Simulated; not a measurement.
# Single-point calculation, with input and output: NbC₄

System: NbC₄ (Pm-3m, 5 atoms in the cell).
Method: DFT PBE, scalar-relativistic, plane waves, PAW, spin-polarised.

The structure was made by a generator, so it may or may not be a known phase.

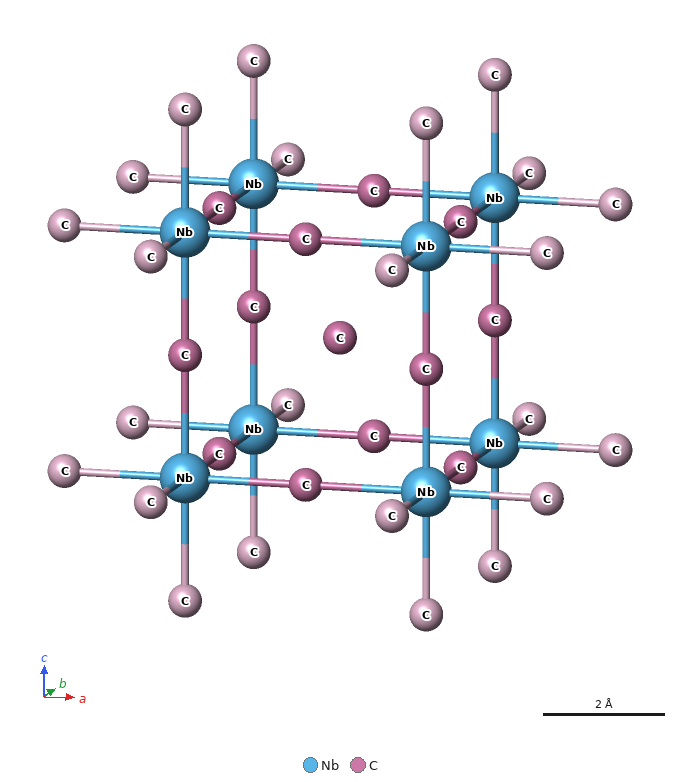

The input geometry (ball-and-stick view of the cell of the calculation, seen slightly off an axis; neighbours outside the cell are drawn fainter). An atom can appear more than once, as a periodic image.

## The input
```yaml
crystal:
  lattice:
    - [4.1776938438, 0.0, 0.0]
    - [0.0, 4.1776938438, 0.0]
    - [0.0, 0.0, 4.1776938438]
  atoms:
    - { symbol: Nb, position: [0.0, 0.0, 0.0], spin: 1.0 }
    - { symbol: C, position: [0.5, 0.0, 0.0] }
    - { symbol: C, position: [0.0, 0.5, 0.0] }
    - { symbol: C, position: [0.0, 0.0, 0.5] }
    - { symbol: C, position: [0.5, 0.5, 0.5] }
basis:
  ecutwfc: 420
kpoints:
  mp_grid: { grid: [4, 4, 4] }
hamiltonian:
  xc: pbe
scf:
  occupations: { method: gaussian, width: 0.1 }
  lower_state_search: "off"
output:
  forces: true
  stress: true
  eigenvalues: true
  populations: true
magnetization:
  spin_polarized: true
```

Command:
```bash
dft run input.yaml --threads 1 --pin off --max-ram 2560MiB --backend cpu --events-out ev --progress --plain --runs-dir out
```

## Log
```
Engine: dft, aarch64-unknown-linux-gnu
Pseudopotentials: kind: paw
Pseudopotential: Nb, paw, valence charge 13, recommended cutoff 420 eV (normal), Nb.paw
Pseudopotential: C, paw, valence charge 4, recommended cutoff 420 eV (normal), C.paw
Functional definition: PBE
  parameter kappa = 0.804
  parameter beta = 0.06672455060314922
  exchange = pbe_x(kappa = kappa, mu = beta*pi^2/3)
  correlation = pbe_c(beta = beta)
Crystal: 5 atoms, lattice volume = 72.914 Å³
Basis set: ecut = 420 eV, 1365 PW (Γ), exchange–correlation on 60×60×60 points (8 copies of the dense FFT grid, shifted against one another)
Bands: 20, of which v1, the nominal top of the filled ones, is band 15 counted from 1 (14 counted from 0)
Symmetry: 48 space group operations
Space group: Pm-3m (ITA 221), of the structure as read, at distance tolerance 4.2e-5 Å
Magnetic group: BNS 221.92 (UNI 1594), of the structure as read, at distance tolerance 4.2e-5 Å
k-points: 10 of 64
Non-local potential: Nb, projectors of the file, l = 0: 3, l = 1: 2, l = 2: 2, l = 3: 1
Non-local potential: C, projectors of the file, l = 0: 2, l = 1: 2, l = 2: 1
PAW form: soft (Blöchl's): semilocal exchange-correlation on the pseudo side does not see the compensation charge
PAW one-centre angular grid: Nb, 590 points (default); XC on 64 Gauss nodes
PAW one-centre angular grid: C, 110 points (default); XC on 64 Gauss nodes
Starting moments: Σ|m| = 1 μB on 1 of 5 sites
Initial wavefunctions: pseudopotential atomic-orbital guess
Functional: x = pbe(κ = 0.804, μ = 0.2195149727645171), c = pbe(β = 0.06672455060314922)
SCF iter   1: F=—  HF=-5542.299722 eV  |F-HF|=—  |Δ(HF+E_count)|=         —  Δρ=6.79e-2 (↑6.79e-2 ↓5.98e-2)  dr2=1.73e1  dr2_m=3.05e-1  M=0.251 μB ∫|m|=0.312 μB  β_m=0.30  ethr=3.10e-3  ⟨swp⟩=4.5  Hψ=1809  notcnv=0
preconditioner: auto → Kerker (q_TF=auto, 2.340 Å⁻¹)  [metal: Δε(μ)=0.031 eV  Ē_g=6.562 eV  σ=0.100 eV  W_gap=0.17  n_scr=18 (ndim 8)  ℏωp=19.9 eV  f_vac=0.000  D(μ)=3.85/eV (n_scr^D=32)]
spin=Collinear: Kerker preconditioning applied to the charge; magnetization (m = ρ↑ − ρ↓) channel mixes plain (no charge-response kernel on spin).
SCF iter   2: F=—  HF=-5539.700575 eV  |F-HF|=—  |Δ(HF+E_count)|=    2.60e0  Δρ=3.67e-2 (↑3.67e-2 ↓3.16e-2)  dr2=3.84e0  dr2_m=1.57e-1  M=0.269 μB ∫|m|=0.298 μB  β_m=0.30  ethr=3.10e-3  ⟨swp⟩=2.0  Hψ=824  notcnv=0  defer=16
SCF iter   3: F=—  HF=-5539.579597 eV  |F-HF|=—  |Δ(HF+E_count)|=   1.21e-1  Δρ=2.86e-2 (↑2.86e-2 ↓2.80e-2)  dr2=2.67e0  dr2_m=9.65e-2  M=0.051 μB ∫|m|=0.151 μB  β_m=0.30  ethr=3.10e-3  ⟨swp⟩=2.5  Hψ=828  notcnv=0  defer=13
SCF iter   4: F=—  HF=-5539.452295 eV  |F-HF|=—  |Δ(HF+E_count)|=   1.27e-1  Δρ=2.00e-2 (↑2.00e-2 ↓1.88e-2)  dr2=1.59e0  dr2_m=4.75e-2  M=0.117 μB ∫|m|=0.179 μB  β_m=0.30  ethr=3.10e-3  ⟨swp⟩=2.0  Hψ=701  notcnv=0  defer=17
SCF iter   5: F=—  HF=-5539.333634 eV  |F-HF|=—  |Δ(HF+E_count)|=   1.19e-1  Δρ=9.53e-3 (↑8.36e-3 ↓9.53e-3)  dr2=2.32e-1  dr2_m=2.94e-2  M=0.014 μB ∫|m|=0.103 μB  β_m=0.30  ethr=3.10e-3  ⟨swp⟩=1.4  Hψ=540  notcnv=0  defer=13
SCF iter   6: F=—  HF=-5539.333452 eV  |F-HF|=—  |Δ(HF+E_count)|=   1.82e-4  Δρ=6.84e-3 (↑6.47e-3 ↓6.84e-3)  dr2=1.20e-1  dr2_m=1.62e-2  M=-0.005 μB ∫|m|=0.089 μB  β_m=0.30  ethr=8.00e-4  ⟨swp⟩=1.0  Hψ=387  notcnv=0  defer=13
SCF iter   7: F=—  HF=-5539.341573 eV  |F-HF|=—  |Δ(HF+E_count)|=   8.12e-3  Δρ=6.14e-3 (↑6.14e-3 ↓5.91e-3)  dr2=1.34e-1  dr2_m=8.79e-3  M=-0.013 μB ∫|m|=0.076 μB  β_m=0.30  ethr=4.15e-4  ⟨swp⟩=2.0  Hψ=540  notcnv=0  defer=13
SCF iter   8: F=—  HF=-5539.331663 eV  |F-HF|=—  |Δ(HF+E_count)|=   9.91e-3  Δρ=2.84e-3 (↑2.84e-3 ↓2.57e-3)  dr2=1.19e-3  dr2_m=4.74e-3  M=-0.020 μB ∫|m|=0.070 μB  β_m=0.30  ethr=4.15e-4  ⟨swp⟩=1.2  Hψ=532  notcnv=0  defer=9
Mixer restart at iter 8: flushing history
spin-set hold released at iteration 8 (site moments contracting): the magnetisation degrees of freedom join the quasi-Newton model from the next iteration; the mixer history was flushed
SCF iter   9: F=—  HF=-5539.332764 eV  |F-HF|=—  |Δ(HF+E_count)|=   1.10e-3  Δρ=2.06e-3 (↑2.06e-3 ↓1.92e-3)  dr2=1.93e-4  dr2_m=2.57e-3  M=-0.025 μB ∫|m|=0.065 μB  β_m=0.64  ethr=4.10e-6  ⟨swp⟩=1.7  Hψ=449  notcnv=0  defer=9
SCF iter  10: F=—  HF=-5539.334823 eV  |F-HF|=—  |Δ(HF+E_count)|=   2.06e-3  Δρ=1.40e-3 (↑8.96e-4 ↓1.40e-3)  dr2=6.78e-3  dr2_m=1.54e-4  M=-0.034 μB ∫|m|=0.053 μB  β_m=0.51  ethr=6.66e-7  ⟨swp⟩=2.1  Hψ=612  notcnv=0  defer=9
SCF iter  11: F=—  HF=-5539.334381 eV  |F-HF|=—  |Δ(HF+E_count)|=   4.42e-4  Δρ=3.76e-4 (↑3.76e-4 ↓3.27e-4)  dr2=1.19e-5  dr2_m=8.11e-5  M=-0.040 μB ∫|m|=0.057 μB  β_m=0.75  ethr=6.66e-7  ⟨swp⟩=2.1  Hψ=594  notcnv=0  defer=9
SCF iter  12: F=—  HF=-5539.334922 eV  |F-HF|=—  |Δ(HF+E_count)|=   5.40e-4  Δρ=4.18e-4 (↑4.18e-4 ↓4.05e-4)  dr2=3.38e-6  dr2_m=1.13e-4  M=-0.048 μB ∫|m|=0.075 μB  β_m=0.75  ethr=4.09e-8  ⟨swp⟩=2.2  Hψ=612  notcnv=0  defer=9
SCF iter  13: F=—  HF=-5539.334918 eV  |F-HF|=—  |Δ(HF+E_count)|=   3.84e-6  Δρ=4.17e-4 (↑4.17e-4 ↓4.02e-4)  dr2=3.39e-6  dr2_m=1.12e-4  M=-0.047 μB ∫|m|=0.074 μB  β_m=0.88  ethr=1.17e-8  ⟨swp⟩=1.0  Hψ=388  notcnv=0  defer=9
SCF iter  14: F=—  HF=-5539.334960 eV  |F-HF|=—  |Δ(HF+E_count)|=   4.23e-5  Δρ=4.43e-4 (↑4.43e-4 ↓4.23e-4)  dr2=3.11e-6  dr2_m=1.25e-4  M=-0.050 μB ∫|m|=0.080 μB  β_m=0.60  ethr=1.17e-8  ⟨swp⟩=2.0  Hψ=542  notcnv=0  defer=9
SCF iter  15: F=—  HF=-5539.334797 eV  |F-HF|=—  |Δ(HF+E_count)|=   1.64e-4  Δρ=2.86e-4 (↑2.74e-4 ↓2.86e-4)  dr2=5.58e-7  dr2_m=5.21e-5  M=-0.032 μB ∫|m|=0.052 μB  β_m=0.57  ethr=1.07e-8  ⟨swp⟩=2.4  Hψ=703  notcnv=0  defer=9
SCF iter  16: F=—  HF=-5539.334703 eV  |F-HF|=—  |Δ(HF+E_count)|=   9.38e-5  Δρ=1.60e-4 (↑1.30e-4 ↓1.60e-4)  dr2=5.78e-6  dr2_m=1.29e-5  M=-0.015 μB ∫|m|=0.026 μB  β_m=0.98  ethr=1.92e-9  ⟨swp⟩=3.2  Hψ=809  notcnv=0  defer=9
SCF iter  17: F=—  HF=-5539.334676 eV  |F-HF|=—  |Δ(HF+E_count)|=   2.73e-5  Δρ=6.35e-5 (↑6.35e-5 ↓3.43e-5)  dr2=1.79e-6  dr2_m=1.58e-6  M=-0.006 μB ∫|m|=0.009 μB  β_m=0.99  ethr=1.92e-9  ⟨swp⟩=3.0  Hψ=785  notcnv=0  defer=9
iter 18 did not close the SCF: its close was put off for a magnetic moment that had not settled (scf_convergence_deferred on its scf_iter line)
SCF iter  18: F=-5539.334672 eV  HF=-5539.334672 eV  |F-HF|=4.01e-8  |Δ(HF+E_count)|=   3.55e-6  Δρ=4.16e-6 (↑4.16e-6 ↓3.57e-6)  dr2=7.66e-8  dr2_m=2.64e-9  M=-0.000 μB ∫|m|=0.000 μB  β_m=1.00  ethr=3.45e-10  ⟨swp⟩=4.5  Hψ=1625  notcnv=0
iter 19 did not close the SCF: its close was put off for a magnetic moment that had not settled (scf_convergence_deferred on its scf_iter line)
SCF iter  19: F=-5539.334672 eV  HF=-5539.334672 eV  |F-HF|=1.86e-9  |Δ(HF+E_count)|=   1.36e-8  Δρ=1.14e-6 (↑1.14e-6 ↓9.08e-7)  dr2=1.14e-9  dr2_m=4.97e-10  M=-0.000 μB ∫|m|=0.000 μB  β_m=1.00  ethr=2.64e-10  ⟨swp⟩=1.9  Hψ=1136  notcnv=0
SCF iter  20: F=-5539.334672 eV  HF=-5539.334672 eV  |F-HF|=1.46e-11  |Δ(HF+E_count)|=   1.74e-9  Δρ=2.87e-7 (↑2.64e-7 ↓2.87e-7)  dr2=2.04e-10  dr2_m=2.20e-11  M=0.000 μB ∫|m|=0.000 μB  ethr=3.92e-12  ⟨swp⟩=1.0  Hψ=1085  notcnv=0
WARN: the starting moments were not kept: the SCF closed with an absolute magnetisation of 2.4e-5 μB, where they sum to 1 μB in size (1 site). That is at most 0.1 of that sum. Measured as dr2_m measures the in/out step, that magnetisation stands 6.8e-11 eV from none, at or under the dr2_threshold of 1.0e-7 eV: it is no larger than a step whose dr2_m would equal this threshold. The system may hold no moment; this SCF shows only that its start led to no more than that. To try another start: raise the starting moments (crystal.atoms[].spin, magnetization.per_species, magnetization.initial_magnetization, or on a non-collinear deck that types none of these the spinor_matrix: blocks that start its atoms; where the total moment is fixed, keep their sum and leave initial_magnetization as it is; typed ones take the place of any that the run laid by itself, positive ones on a crystal's lanthanoids without a Hubbard term where scf.initial_density.shell_occupations: [] is typed) or, if the notice of its spin-set hold's release reads "site moments contracting" or "site moments show no strong build", lengthen the hold (scf.mixing.spin_hold: { on: { confirm: 4 } }). Each may lead to a state that holds a moment. A second SCF, from the converged charge density, with the starting moments and any scf.initial_density.shell_occupations laid on it anew, would have followed, and was not run: the deck does not ask for one (magnetization.retry_lost_moments is false, the default). To let it run, set magnetization.retry_lost_moments: true and run the deck again, where that key's refused combinations let it; where memory then withholds it, that run's warning says so.
The SCF converged. Along the directions that its mixing steps explored, a Ritz value of the dielectric operator 1 − χ₀K read negative at each of the last 4 readings (its real part and the size of its imaginary part sum to between -0.34 and -0.33).
SCF 1 converged in 20 iterations: F = -5539.334672 eV  dr2 = 2.04e-10
  greatest PAW one-centre occupation: 0.999 electrons in one spin orbital (limit 2), on the Nb atom at site 0 (counted from 0), in its partial waves of l = 0
```

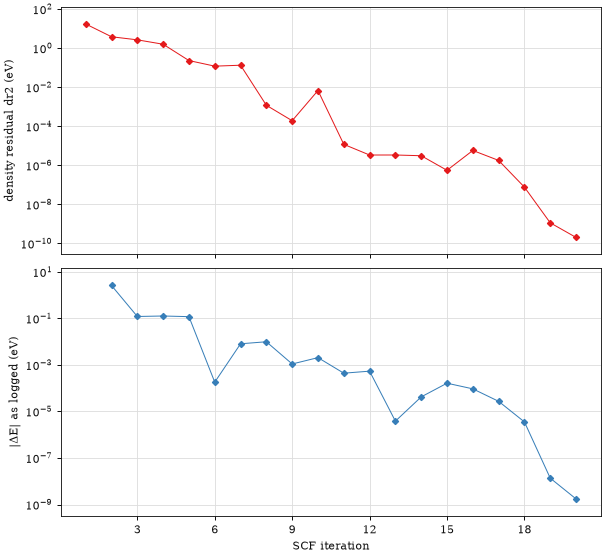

Convergence of the self-consistent field: density residual dr2 and size of the energy change against the SCF iteration. The residual falls unevenly and jumps up by a factor of two or more 2 times on the way down.

```
No search for a lower state was made along the close's negative reading: the deck asks for none (scf.lower_state_search: off) (following: asked_to_warn; scf.lower_state_search in the input reference).
SCF converged after 20 iterations
Magnetization: 0.0000 μB (14.5000 up, 14.5000 down)
Absolute magnetization: 0.0000 μB (∫|ρ↑−ρ↓|, with the PAW one-centre terms)
Spin contamination: 0.0000 ħ² per cell (⟨S²⟩ above its minimum at these occupations)
Per-site moments (μB) at R_I (Å): [(1.5488930753726505e-6, 0.8616493552837501), (-2.9271952599286996e-6, 0.8616493552837501), (-2.92719525980466e-6, 0.8616493552837501), (-2.9271952600723687e-6, 0.8616493552837501), (8.418742938470667e-6, 1.2185562042523126)]
Free energy (F): -5539.334672 eV
Harris-Foulkes:  -5539.334672 eV  (|F-HF|=1.46e-11)
Internal energy: -5539.321875 eV  (E = F + TS)
E sigma→0 (E₀):  -5539.328274 eV
Entropy (-TS):   -0.012797 eV (-2.559 meV/atom)
Fermi energy:    6.233431 eV
--- Per-component energies (eV) ---
  E_band       = -215.020503
  E_kinetic    = 701.445008
  E_local      = -1665.704260  (includes V_loc(G=0)·N_el)
  E_nonlocal   = 231.899438
  E_hartree    = 537.430188
  E_xc         = -354.098042
  E_vxc        = -432.468219  (∫ρ·V_xc dr)
  E_paw        = -3462.905399  (= ΣΔE_a)
  E_vpaw       = -125.052832  (= ΣTr[D̂ρ^β])
  E_aug_tail   = 0.000020  (compensation charges beyond the density's cutoff)
  E_ewald      = -1527.388827
  E_smearing   = -0.012797  (= −TS)
  E_closure    = -0.000000  (closes the sum)
  Σ components = -5539.334672   (vs F -5539.334672, Δ=0.00e0)
--- Forces (eV/Å), atoms counted from 1 ---
  atom   1  Nb    -0.00000000     0.00000000     0.00000000
  atom   2  C      0.00000000    -0.00000000     0.00000000
  atom   3  C      0.00000000    -0.00000000     0.00000000
  atom   4  C      0.00000000     0.00000000     0.00000000
  atom   5  C     -0.00000000    -0.00000000     0.00000000
  max |Σ_I F_I| component: 6.11e-30 eV/Å
--- Stress (GPa, compression-positive) ---
       -1.697887       0.000000       0.000000
        0.000000      -1.697887      -0.000000
        0.000000      -0.000000      -1.697887
  P = ⅓ Tr σ = -1.6979 GPa (-16.979 kbar)
--- Band table (eV; the first three rows and the last of 20) ---
  k-point 0 ↑: bands = ["-48.0986", "-24.3404", "-24.3404", "-24.3404", "-5.4543", "-3.2062", "-3.2062", "-1.5167", "3.7970", "3.7970", "3.7970", "6.8543", "6.8543", "6.8543", "6.9659", "6.9659", "6.9659", "7.2886", "7.2886", "7.2886"]
  k-point 1 ↑: bands = ["-48.0985", "-24.3549", "-24.3388", "-24.3388", "-5.0399", "-3.1709", "-3.1255", "-1.6461", "3.5121", "3.7743", "3.7743", "5.6119", "5.6119", "5.7493", "6.5132", "6.9671", "6.9671", "7.3267", "7.5983", "7.8547"]
  k-point 2 ↑: bands = ["-48.0984", "-24.3693", "-24.3372", "-24.3372", "-4.3306", "-3.6075", "-3.1348", "-1.1804", "2.1719", "3.6763", "3.6763", "5.2873", "5.2873", "6.2085", "6.3044", "6.3360", "6.9871", "6.9871", "7.3655", "7.5421"]
  k-point 9 ↓: bands = ["-48.0979", "-24.3620", "-24.3620", "-24.3620", "-2.4480", "-2.0355", "-2.0355", "-2.0355", "1.6739", "1.6739", "1.6739", "2.1627", "2.1627", "2.4618", "7.2095", "7.2095", "7.2095", "8.4681", "8.4681", "8.4681"]
--- Löwdin populations: 5 sites ---
  site symbol       q [e]    m [muB]
     0     Nb     12.3014     0.0000
     1      C      4.2196    -0.0000
     2      C      4.2196    -0.0000
     3      C      4.2196    -0.0000
     4      C      3.9511     0.0000
  spilling = 0.003055 (of n_electrons = 29.000000)
```

## File populations.tsv
```
# site	symbol	l	j	q_up	q_dn
# orbitals = lowdin
# n_electrons = 29.000000
# spilling = 0.003055
0	Nb	0_4S	-	0.954008	0.954008
0	Nb	0_5S	-	0.269976	0.269976
0	Nb	1_4P	-	2.966071	2.966071
0	Nb	2_4D	-	1.960657	1.960654
1	C	0_2S	-	0.808350	0.808350
1	C	1_2P	-	1.301461	1.301465
2	C	0_2S	-	0.808350	0.808350
2	C	1_2P	-	1.301461	1.301465
3	C	0_2S	-	0.808350	0.808350
3	C	1_2P	-	1.301461	1.301465
4	C	0_2S	-	0.977959	0.977959
4	C	1_2P	-	0.997606	0.997596
```

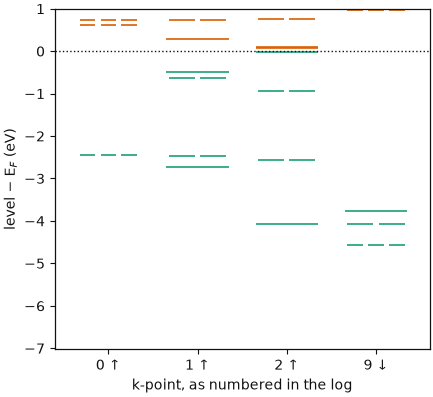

Kohn–Sham levels near the Fermi level (dotted) at the few k-points that the log prints; levels within 0.02 eV of each other stand side by side. The system is metallic on the full mesh.

## Results in brief

| quantity | value |
| --- | --- |
| outcome | converged |
| space group (tolerance 0.01 Å) | Pm-3m (221) |
| electrons treated | 29 |
| free energy | −5539.3347 eV |
| Fermi energy | 6.233 eV |
| gap on the k-point mesh | none (metallic) |
| net moment of the cell | 0.00 μB |
| integrated absolute moment | 0.00 μB |
| pressure | −1.70 GPa |
| largest force (length of the vector) | under 0.001 eV/Å |
| hardware | 1 thread of Arm Neoverse N1, 24 GiB of memory available, shared host |
| wall time | 6.8 s |
| peak memory | 0.3 GiB |

## Remarks

The electronic state found may not be the lowest one. The program warns: a screening estimate came out negative during mixing; some starting moments were not kept.
